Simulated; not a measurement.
# SiH₃ (doublet): inputs that go wrong at distance H1–H2 along a hydrogen transfer = 0.793 Å

2 inputs are run for SiH₃ (doublet) as typed; the log has to tell whether the result can be used and what must change.

The runs use an electronic-structure code, Gaussian basis; the settings change from run to run.

## Step 1: The system

The geometry derives from fragments relaxed apart (PBE0/def2-TZVP) and kept rigid, so it is no stationary point. A hydrogen atom is moved between rigid fragments.

4 atoms, charge 0, spin multiplicity 2.

Atoms are counted from 1 here; the program's logs count them from 0.

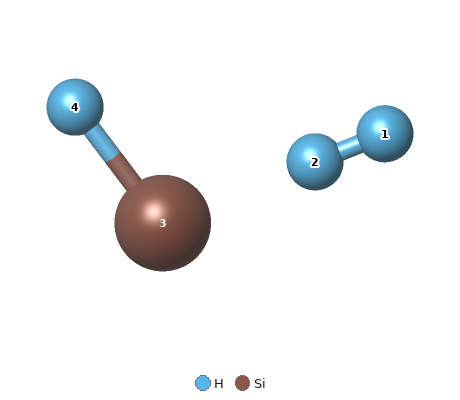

The geometry (hydrogen blue, silicon brown); atoms are numbered from 1 in the order of the file.

## Step 2: Input 1

Input file in.yaml:

```yaml
crystal:
  periodic: [false, false, false]
  atoms:
    - {symbol: H, position_ang: [-2.398983, 0.047936, 0.000000]}
    - {symbol: H, position_ang: [-1.605983, 0.047936, 0.000000]}
    - {symbol: Si, position_ang: [0.125017, 0.047936, 0.000000]}
    - {symbol: H, position_ang: [0.521452, -1.431577, 0.000000]}
basis:
  gaussian: {orbitals: "6-31G*"}
magnetization: {spin_polarized: false, initial_magnetization: 2}
hamiltonian: {xc: {name: B3LYP}}
correlation: {method: bccd_t, electrons: all}
scf: {omitted_lower_state_checks: [cluster_reference]}
output: {forces: true}
```

On the command line:

```sh
$ dft run in.yaml --threads 1 --pin off --events-out ev --progress --plain --max-ram 2393MiB
```

The log of the run:

```text
Error: a molecule whose nuclei and cores have a total charge of 17 cannot have a net charge of 0 together with 2 unpaired electrons
```

Run time: 0.03 s. Hardware: 1 thread of Arm Neoverse V1, shared host.

What is wrong: The run was refused. The number of unpaired electrons doesn't fit the electron count. Cure: make charge and initial_magnetization agree.

## Step 3: Input 2

Input file in.yaml:

```yaml
crystal:
  periodic: [false, false, false]
  atoms:
    - {symbol: H, position_ang: [-2.398983, 0.047936, 0.000000]}
    - {symbol: H, position_ang: [-1.605983, 0.047936, 0.000000]}
    - {symbol: Si, position_ang: [0.125017, 0.047936, 0.000000]}
    - {symbol: H, position_ang: [0.521452, -1.431577, 0.000000]}
basis:
  gaussian: {orbitals: def2-mTZVP}
magnetization: {spin_polarized: false, initial_magnetization: 1}
correlation: {method: fic_mrcisd_q, electrons: outside_noble_gas, active_space: {window: {electrons: 3, orbitals: 3}, states: [{multiplicity: 3, weights: []}]}}
```

The command is unchanged.

The log of the run:

```text
Error: set 0 has no weights, but each of its states needs one positive weight
```

Wall time 0.03 s (1 thread of Arm Neoverse V1, shared host).

Diagnosis: The run was refused. The states' weights or spin are impossible. Fix: give positive weights and a multiplicity that fits.

## Step 4: How the runs ended

```
input                     level    ended                                                            cause    time
    1            BCCD(T)/6-31G*  refused  the number of unpaired electrons doesn't fit the electron count  0.03 s
    2  MRCISD+Q(3,3)/def2-mTZVP  refused                       the states' weights or spin are impossible  0.03 s
```

2 refused.
